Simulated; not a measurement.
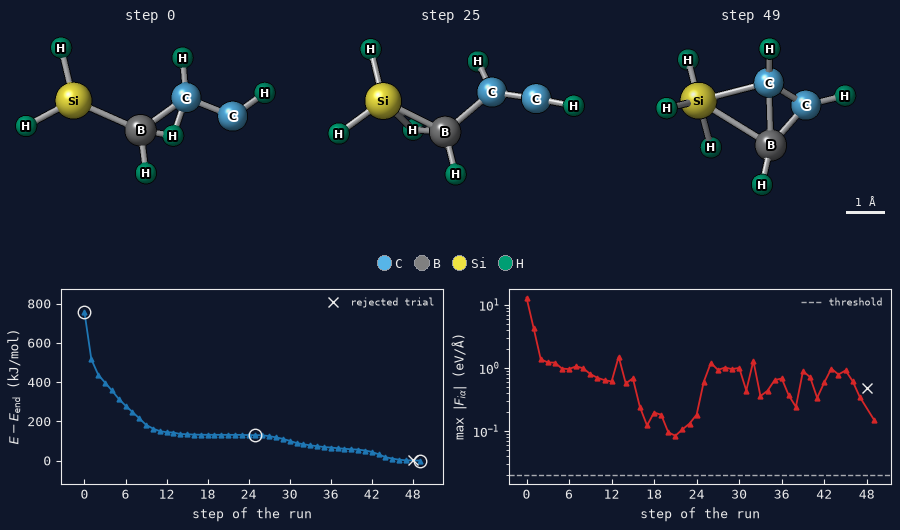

Frames of a relaxation of C2H6BSi (charge +1), marked on the history of the run. Style: ball-and-stick. Shown face on.

The run was meant to prepare an end point of a later path (hydrogen shift) calculation, from a guessed geometry; whether the relaxed structure still is that end point isn't judged here.

The calculation used RKS BLYP-D4/def2-SVP.

Input
```yaml
crystal:
  periodic: [false, false, false]
  atoms:
    - { symbol: C, position_ang: [-1.35488, 1.49429, -0.56756] }
    - { symbol: C, position_ang: [-0.56349, 0.68219, 0.16515] }
    - { symbol: B, position_ang: [0.28331, -0.42335, -0.46406] }
    - { symbol: Si, position_ang: [1.43371, -1.56278, 0.66094] }
    - { symbol: H, position_ang: [-0.3358, 0.15552, -0.76161] }
    - { symbol: H, position_ang: [-1.94961, 2.27583, -0.11914] }
    - { symbol: H, position_ang: [-0.55694, 0.8605, 1.23602] }
    - { symbol: H, position_ang: [0.24138, -0.58703, -1.62479] }
    - { symbol: H, position_ang: [2.31476, -2.65367, 0.23149] }
    - { symbol: H, position_ang: [1.57921, -1.48169, 2.1215] }
total_charge: 1
basis:
  gaussian: { orbitals: def2-SVP }
hamiltonian:
  xc: blyp
  dispersion: d4
relax:
  f_tol: 0.02
  max_steps: 50
```

Run as
```bash
dft run input.yaml --threads 2 --pin off --max-ram 3072MiB --backend cpu --events-out ev --progress --plain --runs-dir out
```

Describe the path.

Answer. The relaxation stopped without meeting its thresholds, so the last structure isn't shown to be converged. It used up its limit of 50 steps. After 48 accepted moves (49 points after the start) the energy has fallen by 755.2 kJ/mol. Largest force component: 13 eV/Å at the start, 0.15 eV/Å at the end. The line search rejected the trial step at point 48 of the run, counted from 0. The largest move after the best rigid fit is that of H5, 1.92 Å. Largest moves by element: H 1.92 Å, B 0.91 Å, C 0.79 Å, Si 0.74 Å. Among the contacts that change: C2–H5 1.090 → 2.652 Å, Si4–H5 2.847 → 1.526 Å, C2–Si4 3.045 → 2.002 Å, C1–B3 2.524 → 1.483 Å. New bonds form: C1–B3 (2.52 → 1.48 Å), Si4–H5 (2.85 → 1.53 Å). Bonds break: B3–H5 (0.90 → 1.87 Å), C2–H5 (1.09 → 2.65 Å). Bond angles that change, for instance: C1–C2–B3 122.4° → 56.2°, C2–B3–Si4 120.4° → 58.0°, B3–C2–H7 121.4° → 155.5°. The run took 67 s on 2 threads of Arm Neoverse V2, with other jobs on the host, peak memory 0.16 GiB. From step 0 to 25: H5 moves most (1.88 Å), energy −625.5 kJ/mol. From step 25 to 49: H7 moves most (2.10 Å), energy −129.7 kJ/mol.

```csv
step,"E − E(0), kJ/mol","largest force component, eV/Å",note
0,0.00,13.1049,
1,-238.58,4.3301,
2,-316.78,1.3887,
3,-357.54,1.2336,
4,-397.15,1.2246,
5,-440.40,0.9855,
6,-475.06,0.9679,
7,-507.08,1.0720,
8,-539.28,0.9954,
9,-572.86,0.8072,
10,-591.57,0.7042,
12,-610.09,0.6160,
14,-619.71,0.5733,
16,-622.60,0.2410,
18,-623.57,0.1985,
20,-623.73,0.0963,
22,-623.86,0.1075,
24,-624.96,0.1842,
26,-625.74,1.2116,
28,-636.51,1.0216,
31,-665.24,0.4429,
33,-677.31,0.3612,
35,-686.02,0.6470,
37,-691.81,0.3696,
39,-697.28,0.9002,
41,-703.67,0.3391,
43,-722.85,0.9850,
45,-744.83,0.9203,
47,-753.57,0.3518,
49,-755.16,0.1536,
```
